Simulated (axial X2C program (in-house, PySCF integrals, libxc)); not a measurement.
Relativistic diatomic calculation for YMg

- system: YMg, single determinant with Ω = 1/2.
- method: BP86, two-component X2C with atomic mean-field Coulomb and Gaunt terms, Y dyall-cv3z, Mg dyall-cv3z (cores contracted) (axial X2C program (in-house, PySCF integrals, libxc))

**The input**
```
{"zs": [39, 12], "q": 0, "bas": ["dyall-cv3z", "dyall-cv3z"], "levels": ["PBE0", "HF", "BP86"], "cc": true, "r0": 3.02, "thr": -2.0, "nmax": 90, "npts": 10, "nst": 2, "ntry": 6}
```

The line is the task of a batch: nuclear charges, charge, bases, the levels to run, a first guess of the distance and further settings. This report covers BP86 with spin-orbit coupling. The log is that of the reference distance 3.469 Å.

Hardware: 1 thread of Arm Neoverse V2, 24 GiB of memory available, shared host.

The run was one of a batch that the task file lists, launched with:
```bash
python <driver script> task.json out
```

**Output**
```
two-component X2C + atomic mean field  BP86
basis functions 245  fitting functions 1044  grid points 5084
iter        total energy     max residual
   1      -3584.488827604     1.82e-01
   2      -3584.492442418     2.36e-03
   3      -3584.492484843     5.97e-03
   4      -3584.492555084     1.44e-03
   5      -3584.492560670     6.74e-04
   6      -3584.492564996     3.77e-04
   7      -3584.492567236     2.10e-04
   8      -3584.492568614     2.58e-04
   9      -3584.492569525     8.23e-05
  10      -3584.492569669     4.71e-05
  11      -3584.492569801     1.27e-05
  12      -3584.492569811     1.28e-05
converged
one-electron -5095.04010401  Coulomb 1567.91544543  exact exchange 0.00000000  xc functional -127.27760721  nuclear repulsion 71.39087193  atomic mean-field constant -1.48117594
```

**The points of the curve**

```tsv
R (Å)	E (hartree)	dipole (D; origin at the first atom, positive when the second is positive)	highest filled (eV)	lowest empty (eV)
3.261	−3584.492334	0.19	−3.25	−3.22
3.365	−3584.492671	0.15	−3.21	−3.18
3.469	−3584.492570	0.11	−3.18	−3.15
3.590	−3584.492067	0.08	−3.15	−3.12
3.712	−3584.491320	0.06	−3.12	−3.09
```

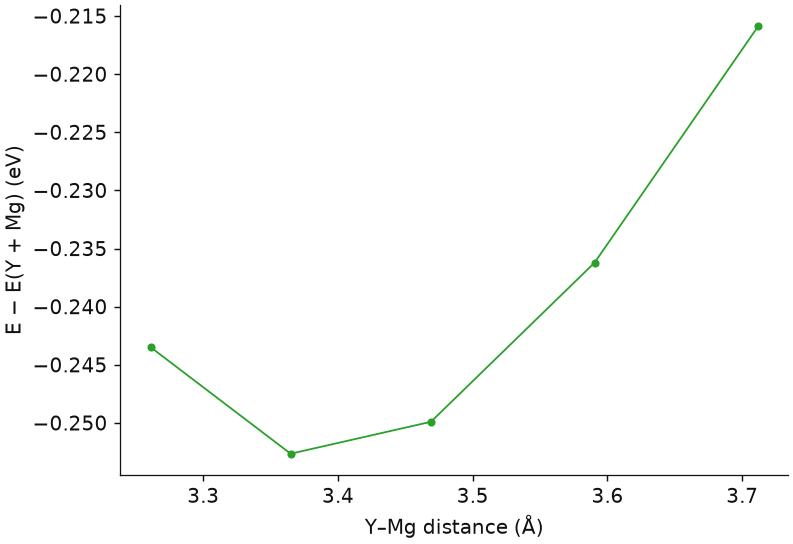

Figure 1. Energy at 5 bond lengths, for one set of occupations held fixed; the line joins the points. A polynomial of degree 3 through 5 points gives rₑ = 3.387 Å, ωₑ = 121.4 cm⁻¹ and Bₑ = 0.07779 cm⁻¹. The minimum lies 0.25 eV below Y + Mg, each computed as one determinant at the same level.

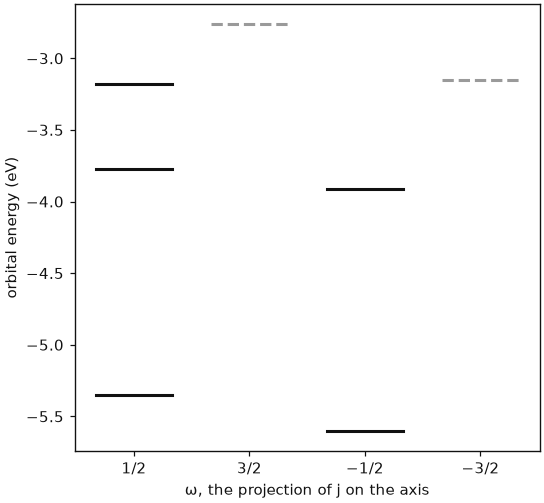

Figure 2. Orbital energies near the frontier at 3.47 Å, filled (solid) and empty (dashed). The highest filled spinor (1/2; 89 % Y d, 8 % Mg p) lies at −3.18 eV, the lowest empty one (−3/2; 89 % Y d, 9 % Mg p) at −3.15 eV.

**Summary**

```
                 quantity                value
                  outcome            converged
           bond length rₑ              3.387 Å
                       ωₑ           121.4 cm⁻¹
    energy at the minimum  −3584.49268 hartree
depth below the fragments              0.25 eV
                wall time                4.3 s
              peak memory             0.89 GiB
```

**Notes**

Caveats: 5 of the 10 points asked for were kept.
